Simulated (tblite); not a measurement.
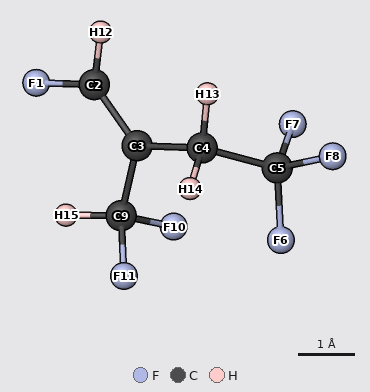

This is the input geometry for a relaxation of C5H4F6. The picture is a ball-and-stick view, seen at a tilt.

Level of theory: tblite 0.8.0, GFN2-xTB geometry optimisation, gas phase.

```xyz
15

F    -1.9894    2.2344    0.4607
C    -0.8045    1.6832    0.6998
C    -0.5021    0.4276    0.3272
C     0.8301   -0.1968    0.6084
C     1.6002   -0.7130   -0.5897
F     1.0265   -1.8024   -1.1473
F     1.7113    0.2451   -1.5506
F     2.8649   -1.0523   -0.2251
C    -1.5059   -0.4208   -0.3954
F    -1.1505   -0.5769   -1.6893
F    -1.5479   -1.6634    0.1476
H    -0.1592    2.3648    1.2401
H     1.4650    0.5185    1.1522
H     0.6858   -1.0388    1.3111
H    -2.5286   -0.0011   -0.3717
```

Q: Predict the outcome.

A: F6 moves most after the best rigid fit: 2.64 Å. By element the largest moves are F 2.64 Å, H 2.17 Å, C 0.86 Å. Among the contacts that change: C5–F7 1.361 → 1.341 Å, C2–C3 1.344 → 1.326 Å, C3–C9 1.500 → 1.511 Å, C5–F6 1.352 → 1.341 Å. Among the angles between lasting bonds that change: C4–C3–C9 116.7° → 113.4°, C2–C3–C4 122.5° → 125.7°, H13–C4–H14 104.8° → 107.7°. Among other motions, groups turn about C3–C4 by about 120°. After 166 geometry steps the energy has fallen by 4.64 kcal/mol. Cost: 1 s on 1 thread of Intel(R) Xeon(R) Platinum 8488C, on a shared host.

Final geometry:

```xyz
15

F    -1.6161    2.2601   -0.0543
C    -0.5113    1.5140   -0.0863
C    -0.5665    0.1944    0.0304
C     0.6112   -0.7381    0.0101
C     1.9554   -0.0609   -0.1640
F     2.0490    0.6252   -1.3123
F     2.2322    0.8065    0.8206
F     2.9470   -0.9590   -0.1728
C    -1.8904   -0.5131    0.2029
F    -2.0761   -1.4136   -0.7940
F    -1.8947   -1.2304    1.3538
H     0.3764    2.1144   -0.2133
H     0.6414   -1.3032    0.9482
H     0.4902   -1.4565   -0.8083
H    -2.7518    0.1683    0.2173
```

After the run, drawn alike:

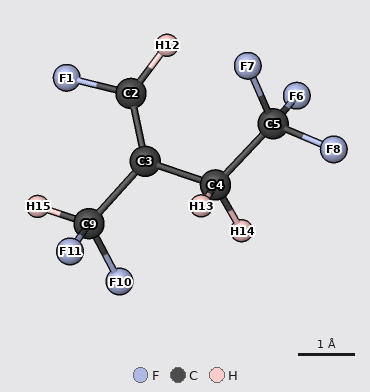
